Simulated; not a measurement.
# MnClO3 (MnO3Cl): levels of theory compared

We compute a comparison of 3 runs (B3LYP/6-31G*, CCSD/6-31G*, CCSD(T)/6-31G*) of MnClO3 (MnO3Cl). 

The calculation is run with an electronic-structure code.

10 further runs of the same task are left out: 9 that didn't finish, 1 set aside as unsound or not needed. Runs told in other sessions of the task aren't counted.

### Step 1. The system as given

MnClO3 has 5 atoms, charge 0, and is taken as a singlet. As SMILES, `[O]=[Mn](=[O])(=[O])[Cl]`. Geometry: relaxed at PBE0-D4/def2-TZVP.

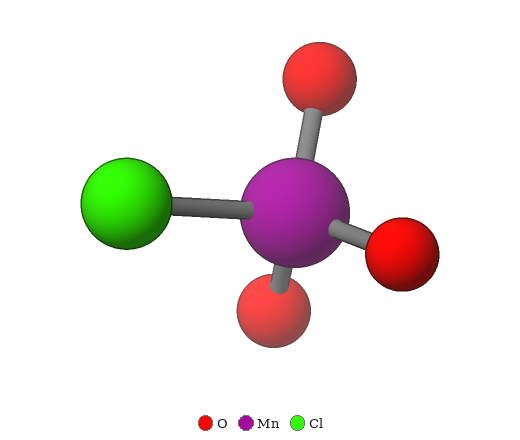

The structure, seen from a chosen angle (oxygen red, manganese purple, chlorine green).

### Step 2. The energy at B3LYP/6-31G(d) (spherical functions) (run 1)

Input file job.yaml:

```yaml
crystal:
  periodic: [false, false, false]
  atoms:
    - {symbol: O, position_ang: [-0.552170, -0.393040, 1.439090]}
    - {symbol: Mn, position_ang: [-0.001390, -0.140740, 0.020900]}
    - {symbol: O, position_ang: [1.449920, -0.643810, -0.116550]}
    - {symbol: O, position_ang: [-0.915550, -0.759800, -1.055840]}
    - {symbol: Cl, position_ang: [0.019200, 1.937370, -0.287600]}
basis:
  gaussian:
    orbitals: 6-31G_st_-spherical.json
total_charge: 0
hamiltonian:
  xc: {name: B3LYP}
accuracy: high
output: {orbitals: {seedname: orbitals}}
```

The basis set 6-31G* is read from a file made from the Basis Set Exchange's data (not shown).

Command:

```sh
$ dft run job.yaml --threads 1 --pin off --max-ram 3480MiB --events-out events.jsonl --progress --plain --runs-dir runs
```

Log:

```text
Warning: RAYON_NUM_THREADS=1 ignored (pool sized by the plan → 1); use --threads N
Functional definition: B3LYP
  name "B3LYP"
  parameter a0 = 0.2
  parameter ax = 0.72
  parameter ac = 0.81
  exchange = (1 - a0 - ax)*slater_x + ax*b88_x + a0*exact_x
  correlation = (1 - ac)*vwn_rpa_c + ac*lyp_c
2035 factors; integrals over basis functions are off by at most 3.9e-9 eV
mean field evaluation 1: about -49934.2847 eV, gradient 1.7e2 eV
mean field evaluation 2: about -49437.9320 eV, gradient 5.1e2 eV
mean field evaluation 4: about -49943.3043 eV, gradient 1.8e2 eV
mean field evaluation 8: about -49943.4764 eV, gradient 1.8e2 eV
mean field evaluation 16: about -49979.8096 eV, gradient 2.5e-6 eV
mean field -49979.80963773 eV, -1836.7241266548 hartree, gradient 3.1e-8 eV, S^2 0.000000; 0 other end points of the search recorded, 0 dependent functions left out
reference -49979.80967752 eV, -1836.7241281171 hartree; 33, 33 occupied and 61, 61 virtual orbitals, 2035 factors
Total energy: -49979.80967752 eV, -1836.7241281171 hartree
```

It took 14 s on 1 thread of Arm Neoverse V2, shared host; peak memory 0.37 GiB.

### Step 3. A single-point energy at CCSD/6-31G(d) (spherical functions) (run 2)

Input file run.yaml:

```yaml
crystal:
  periodic: [false, false, false]
  atoms:
    - {symbol: O, position_ang: [-0.552170, -0.393040, 1.439090]}
    - {symbol: Mn, position_ang: [-0.001390, -0.140740, 0.020900]}
    - {symbol: O, position_ang: [1.449920, -0.643810, -0.116550]}
    - {symbol: O, position_ang: [-0.915550, -0.759800, -1.055840]}
    - {symbol: Cl, position_ang: [0.019200, 1.937370, -0.287600]}
basis:
  gaussian:
    orbitals: 6-31G_st_-spherical.json
accuracy: high
scf:
  omitted_lower_state_checks: [cluster_reference, increment]
correlation:
  method: ccsd
  frozen_orbitals: {Cl: 5, Mn: 5, O: 1}
total_charge: 0
```

The basis set 6-31G* is read from a file made from the Basis Set Exchange's data (not shown).

Command:

```sh
$ dft run run.yaml --threads 1 --pin off --max-ram 3480MiB --events-out events.jsonl --progress --plain --runs-dir runs
```

Log:

```text
Warning: RAYON_NUM_THREADS=1 ignored (pool sized by the plan → 1); use --threads N
[... 17 lines left out ...]
13 core orbitals not correlated: weight in the atoms' cores, before any rotation towards them, 1.000 or more for the frozen orbitals, at most 0.000 for the correlated occupied ones
[... 37 lines left out ...]
Total energy: -49920.76075364 eV, -1834.5541201893 hartree
Checks for a lower state left out: cluster_reference, increment
```

Wall time 61 s (1 thread of Arm Neoverse V2, shared host); peak memory 0.6 GiB.

### Step 4. The energy at CCSD(T)/6-31G(d) (spherical functions) (run 3)

Input file in.yaml:

```yaml
crystal:
  periodic: [false, false, false]
  atoms:
    - symbol: O
      position_ang: [-0.552170, -0.393040, 1.439090]
    - symbol: Mn
      position_ang: [-0.001390, -0.140740, 0.020900]
    - symbol: O
      position_ang: [1.449920, -0.643810, -0.116550]
    - symbol: O
      position_ang: [-0.915550, -0.759800, -1.055840]
    - symbol: Cl
      position_ang: [0.019200, 1.937370, -0.287600]
basis:
  gaussian:
    orbitals: 6-31G_st_-spherical.json
correlation:
  method: ccsd_t
  frozen_orbitals: {Cl: 5, Mn: 5, O: 1}
scf:
  omitted_lower_state_checks: [cluster_reference, increment]
magnetization:
  spin_polarized: false
  initial_magnetization: 0
accuracy: high
```

The basis set 6-31G* is read from a file made from the Basis Set Exchange's data (not shown).

Command:

```sh
$ dft run in.yaml --threads 1 --pin off --max-ram 3480MiB --events-out events.jsonl --progress --plain --runs-dir runs
```

Log:

```text
Warning: RAYON_NUM_THREADS=1 ignored (pool sized by the plan → 1); use --threads N
[... 17 lines left out ...]
13 core orbitals not correlated: weight in the atoms' cores, before any rotation towards them, 1.000 or more for the frozen orbitals, at most 0.000 for the correlated occupied ones
[... 38 lines left out ...]
Total energy: -49924.27430318 eV, -1834.6832407535 hartree
Checks for a lower state left out: cluster_reference, increment
```

It took 77 s on 1 thread of Arm Neoverse V2, shared host; peak memory 0.6 GiB.

### Step 5. All runs side by side

| run | level | frozen core orbitals | energy (Eh) | wall time |
| --- | --- | --- | --- | --- |
| 1 | B3LYP/6-31G* (spherical functions) | – | -1836.724128 | 14 s |
| 2 | CCSD/6-31G* (spherical functions) | 13 | -1834.554120 | 61 s |
| 3 | CCSD(T)/6-31G* (spherical functions) | 13 | -1834.683241 | 77 s |

### Step 6. Outcome

```
                                           quantity           value
                                run 3: total energy  -1834.68324 Eh
run 3: correlation energy (13 core orbitals frozen)     -1457.1 mEh
                              run 3: (T) correction     -129.12 mEh
                               run 3: T1 diagnostic           0.037
```

**Reading.** In runs 2, 3 the T1 diagnostic is large, so a single reference may not serve. In runs 2, 3 the log says that unrestricted orbitals would lower the reference, so the values rest on an unstable closed-shell determinant (other closed-shell runs at this shape may share the fault). All runs together took 2.5 min, the longest 77 s.
